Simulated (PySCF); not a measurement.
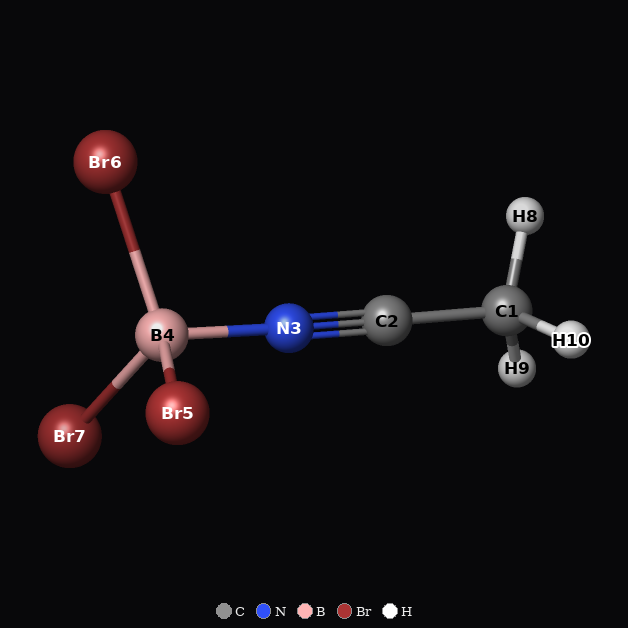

The geometry was computed by an optimisation with GFN2-xTB. No frequency run is at hand to confirm it as a minimum. Method: B3LYP/pcJ-1 (pcSseg-1 on Br) indirect spin-spin coupling, non-relativistic, gas phase (PySCF 2.14.0). Isotopes: 11B, 13C, 1H, 15N.

Give the spin–spin coupling constants of these pairs, with the number of bonds between them: C2/N3, N3/B4, C2/B4, C1/B4, N3/H10, N3/H8, N3/H9.

```
   pair  bonds apart  J (Hz)
 C2, N3            1   −62.4
 N3, B4            1   −26.7
 C2, B4            2     8.7
 C1, B4            3     0.7
N3, H10            3    −3.0
 N3, H8            3    −3.0
 N3, H9            3    −3.0
```

The geometry is semi-empirical. Around B, Br such bond lengths and angles can be off by a tenth of an ångström or more and by several degrees, and values that hang on the shape move with them.

The PySCF run behind this (10 atoms in its input) took 2.9 min on one thread of Arm Neoverse N1, with a peak memory of 1.3 GiB. The host was shared with other jobs, which can slow a run.
